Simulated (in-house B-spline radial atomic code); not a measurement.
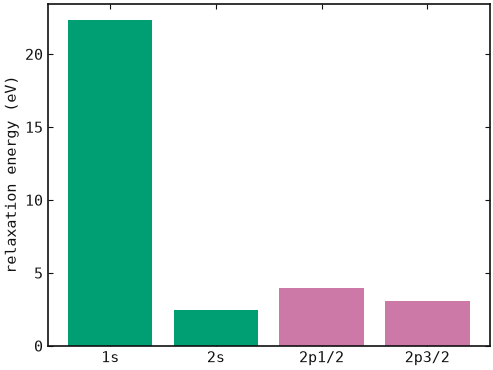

Tb⁵⁵⁺ (Z = 65, 10 electrons); electrons: [Ne]. Level of theory: Dirac-Hartree-Fock, average of configuration, Fermi nucleus, basis-set limit. Computed with an in-house B-spline radial code. One electron is taken from each of the shells shown in turn, and the ion is relaxed; bars are coloured by l. The plot shows the relaxation energy, Koopmans' value −ε less the difference of self-consistent energies.

**Which hole relaxes most, and what are the binding energies?**

Among the shells shown the largest bar is that of 1s. 1s: −ε = 56.68 keV, relaxed 56.66 keV, relaxation 22.3 eV; 2s: −ε = 12.87 keV, relaxed 12.86 keV, relaxation 2.46 eV; 2p1/2: −ε = 12.47 keV, relaxed 12.47 keV, relaxation 3.94 eV; 2p3/2: −ε = 11.69 keV, relaxed 11.69 keV, relaxation 3.09 eV.

Time and hardware: 5 timed runs behind this took 0.24 to 0.67 s of wall time each (median 0.24 s), on one thread (processor not recorded).
